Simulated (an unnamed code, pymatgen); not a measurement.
# Powder patterns of Mg₂V₂Bi with pymatgen

Wanted: positions, intensities and indices of the lines of Mg2V2Bi. A made-up structure: cell and coordinates come from a PBEsol relaxation of a made-up starting structure.

Library: pymatgen 2026.9.24; kinematic powder X-ray diffraction, neutral independent atoms without anomalous dispersion, Lorentz-polarisation factor of an unpolarised beam without monochromator. For the neutron runs: kinematic powder neutron diffraction, constant wavelength, bound coherent scattering lengths of natural elements, Lorentz factor 1/(sin² θ cos θ), nuclear scattering alone.

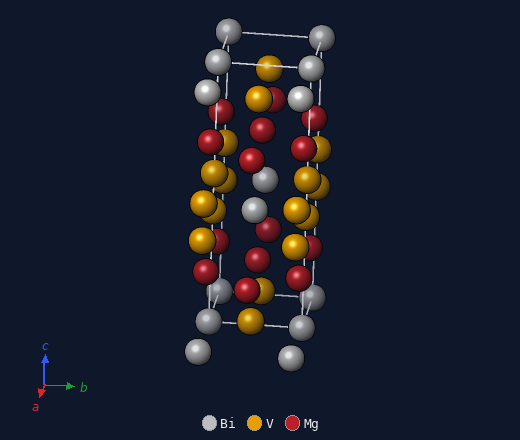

The cell (bismuth light grey, vanadium yellow, magnesium red).

## Run 1: X-rays of λ = 0.1173 Å

Contents of sample.cif:

```cif
data_sample
_cell_length_a 4.13838
_cell_length_b 4.13838
_cell_length_c 12.13754
_cell_angle_alpha 90.0000
_cell_angle_beta 90.0000
_cell_angle_gamma 90.0000
_space_group_name_H-M_alt 'I4/mmm'
_space_group_IT_number 139
loop_
_space_group_symop_operation_xyz
  'x,y,z'
  '-x,-y,-z'
  '-y,x,z'
  'y,-x,-z'
  '-x,-y,z'
  'x,y,-z'
  'y,-x,z'
  '-y,x,-z'
  'x,-y,-z'
  '-x,y,z'
  '-y,-x,-z'
  'y,x,z'
  '-x,y,-z'
  'x,-y,z'
  'y,x,-z'
  '-y,-x,z'
  'x+1/2,y+1/2,z+1/2'
  '-x+1/2,-y+1/2,-z+1/2'
  '-y+1/2,x+1/2,z+1/2'
  'y+1/2,-x+1/2,-z+1/2'
  '-x+1/2,-y+1/2,z+1/2'
  'x+1/2,y+1/2,-z+1/2'
  'y+1/2,-x+1/2,z+1/2'
  '-y+1/2,x+1/2,-z+1/2'
  'x+1/2,-y+1/2,-z+1/2'
  '-x+1/2,y+1/2,z+1/2'
  '-y+1/2,-x+1/2,-z+1/2'
  'y+1/2,x+1/2,z+1/2'
  '-x+1/2,y+1/2,-z+1/2'
  'x+1/2,-y+1/2,z+1/2'
  'y+1/2,x+1/2,-z+1/2'
  '-y+1/2,-x+1/2,z+1/2'
loop_
_atom_site_label
_atom_site_type_symbol
_atom_site_fract_x
_atom_site_fract_y
_atom_site_fract_z
_atom_site_occupancy
  Bi1 Bi 0.000000 0.000000 0.000000 1
  V1 V 0.500000 0.500000 0.07155 1
  Mg1 Mg 0.500000 0.000000 0.250000 1
```

run.py:

```python
from pymatgen.analysis.diffraction.xrd import XRDCalculator
from pymatgen.core import Structure

s = Structure.from_file("sample.cif")
print(s.composition.formula, "|", len(s), "sites | density %.3f g/cm^3" % s.density)
calc = XRDCalculator(wavelength=0.1173, debye_waller_factors={"Bi": 0.21, "V": 0.35, "Mg": 0.45})
pat = calc.get_pattern(s, two_theta_range=(0, 5))
from math import pi
print("  2theta        Q        d        I  hkl")
for tt, d, i, hkls in zip(pat.x, pat.d_hkls, pat.y, pat.hkls):
    if i >= 2:
        print(f"{tt:8.3f} {2 * pi / d:8.4f} {d:8.4f} {i:8.2f}  " + " ".join("(" + " ".join(map(str, h["hkl"])) + ")x%d" % h["multiplicity"] for h in hkls))
```

```console
$ python run.py
```

```text
Mg4 V4 Bi2 | 10 sites | density 5.743 g/cm^3
  2theta        Q        d        I  hkl
   1.107   1.0353   6.0688    78.62  (0 0 2)x2
   1.716   1.6041   3.9170    31.21  (1 0 1)x8
   2.215   2.0707   3.0344    19.05  (0 0 4)x2
   2.297   2.1472   2.9263    41.44  (1 1 0)x4
   2.323   2.1719   2.8930    41.55  (1 0 3)x8
   2.550   2.3837   2.6359   100.00  (1 1 2)x8
   3.191   2.9829   2.1064    10.05  (1 1 4)x8
   3.210   3.0008   2.0939    38.71  (1 0 5)x8
   3.248   3.0365   2.0692    32.70  (2 0 0)x4
   3.432   3.2082   1.9585    21.30  (2 0 2)x8
   3.674   3.4342   1.8296    11.33  (2 1 1)x16
   3.932   3.6754   1.7095    17.25  (2 0 4)x8
   3.994   3.7333   1.6830    20.91  (2 1 3)x16
   4.040   3.7759   1.6640     8.64  (1 1 6)x8
   4.203   3.9289   1.5992    23.05  (1 0 7)x8
   4.568   4.2691   1.4718    28.28  (2 1 5)x16
   4.595   4.2943   1.4631    11.84  (2 2 0)x4
   4.726   4.4174   1.4224     8.58  (2 2 2)x8
   4.905   4.5841   1.3706     2.75  (3 0 1)x8
```

Time and hardware: 1.2 s on 4 threads of Intel(R) Xeon(R) 6975P-C (Granite Rapids), on a shared host, peak memory 0.17 GiB.

19 lines are printed; the strongest is 112 at 2.55° (d = 2.636 Å).

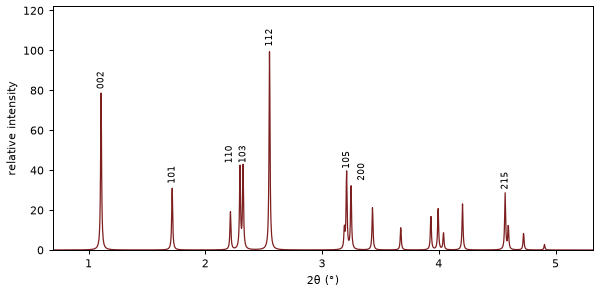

## Run 2: neutrons of λ = 2.52 Å

File run.py:

```python
from pymatgen.analysis.diffraction.neutron import NDCalculator
from pymatgen.io.cif import CifParser

s = CifParser("sample.cif", occupancy_tolerance=1.01).parse_structures(primitive=False)[0]
print(s.composition.formula, "|", len(s), "sites | density %.3f g/cm^3" % s.density)
calc = NDCalculator(wavelength=2.52)
pat = calc.get_pattern(s, two_theta_range=(5, 90))
print("two_theta,d_spacing,intensity,reflections")
for tt, d, i, hkls in zip(pat.x, pat.d_hkls, pat.y, pat.hkls):
    if i < 1:
        continue
    print(f"{tt:.3f},{d:.4f},{i:.2f}," + " ".join("(" + " ".join(map(str, h["hkl"])) + ")x%d" % h["multiplicity"] for h in hkls))
```

```console
$ python run.py
```

```text
Mg4 V4 Bi2 | 10 sites | density 5.743 g/cm^3
two_theta,d_spacing,intensity,reflections
23.966,6.0688,2.44,(0 0 2)x2
37.529,3.9170,49.25,(1 0 1)x8
49.069,3.0344,34.23,(0 0 4)x2
51.009,2.9263,1.51,(1 1 0)x4
51.638,2.8930,25.16,(1 0 3)x8
57.113,2.6359,100.00,(1 1 2)x8
73.992,2.0939,12.72,(1 0 5)x8
75.025,2.0692,33.08,(2 0 0)x4
80.085,1.9585,1.30,(2 0 2)x8
87.051,1.8296,28.06,(2 1 1)x16
```

Run time: 1 s on 4 threads of Intel(R) Xeon(R) 6975P-C (Granite Rapids), with other jobs on the host, peak memory 0.17 GiB.

10 lines are printed; the strongest is 112 at 57.11° (d = 2.636 Å).

## Run 3: Cu Kα (mean) X-rays, λ = 1.54184 Å

Contents of run.py:

```python
from pymatgen.analysis.diffraction.xrd import XRDCalculator
from pymatgen.core import Structure

s = Structure.from_file("sample.cif")
print(s.composition.formula, "|", len(s), "sites | density %.3f g/cm^3" % s.density)
calc = XRDCalculator(wavelength="CuKa")
pat = calc.get_pattern(s, two_theta_range=(10, 100))
print("2theta      d       I   hkl x multiplicity")
for tt, d, i, hkls in zip(pat.x, pat.d_hkls, pat.y, pat.hkls):
    if i >= 2:
        print("%7.3f %7.4f %7.2f  " % (tt, d, i) + " ".join("(" + " ".join(map(str, h["hkl"])) + ")x%d" % h["multiplicity"] for h in hkls))
```

```console
$ python run.py
```

```text
Mg4 V4 Bi2 | 10 sites | density 5.743 g/cm^3
2theta      d       I   hkl x multiplicity
 14.596  6.0688   85.47  (0 0 2)x2
 22.702  3.9170   32.83  (1 0 1)x8
 29.436  3.0344   19.51  (0 0 4)x2
 30.549  2.9263   42.09  (1 1 0)x4
 30.909  2.8930   42.06  (1 0 3)x8
 34.012  2.6359  100.00  (1 1 2)x8
 42.938  2.1064    9.32  (1 1 4)x8
 43.207  2.0939   36.43  (1 0 5)x8
 43.749  2.0692   30.81  (2 0 0)x4
 46.361  1.9585   19.50  (2 0 2)x8
 49.841  1.8296   10.01  (2 1 1)x16
 53.609  1.7095   15.16  (2 0 4)x8
 54.524  1.6830   18.11  (2 1 3)x16
 55.199  1.6640    7.47  (1 1 6)x8
 57.640  1.5992   19.78  (1 0 7)x8
 63.175  1.4718   23.51  (2 1 5)x16
 63.592  1.4631    9.91  (2 2 0)x4
 65.639  1.4224    6.98  (2 2 2)x8
 68.451  1.3706    2.17  (3 0 1)x8
 71.599  1.3179    6.54  (2 2 4)x8
 72.184  1.3087    7.12  (3 1 0)x8
 72.378  1.3057    4.07  (3 0 3)x8
 73.915  1.2822    7.44  (1 0 9)x8
 74.117  1.2793   20.59  (3 1 2)x16
 75.071  1.2654   18.12  (2 1 7)x16
 78.112  1.2235    2.94  (2 0 8)x8
 79.813  1.2017    3.63  (3 1 4)x16
 80.000  1.1993    6.10  (3 0 5)x8
 84.855  1.1427    2.73  (3 2 1)x16
 86.884  1.1211    4.13  (1 1 10)x8
 88.560  1.1042    5.21  (3 2 3)x16
 89.112  1.0988    4.49  (3 1 6)x16
[... 7 lines left out ...]
```

Run time: 0.94 s on 4 threads of Intel(R) Xeon(R) 6975P-C (Granite Rapids), with other jobs on the host, peak memory 0.18 GiB.

39 lines are printed; the strongest is 112 at 34.01° (d = 2.636 Å).

**Reading.** The cell of run 1 is tetragonal, I4/mmm. All indices obey h+k+l=2n, so the lattice is body-centred (I). The space group sets no further condition on zones or rows. Absences alone leave I4, I-4, I4/m, I422, I4mm, I-4m2, I-42m and I4/mmm; intensities must choose among them.

[Logs are printed without paths, hosts, clocks, repeated set-up lines and the standing remarks that a program may print on its own settings, such as how far it seeks lower states.]

[A formula made up here can match a known compound.]
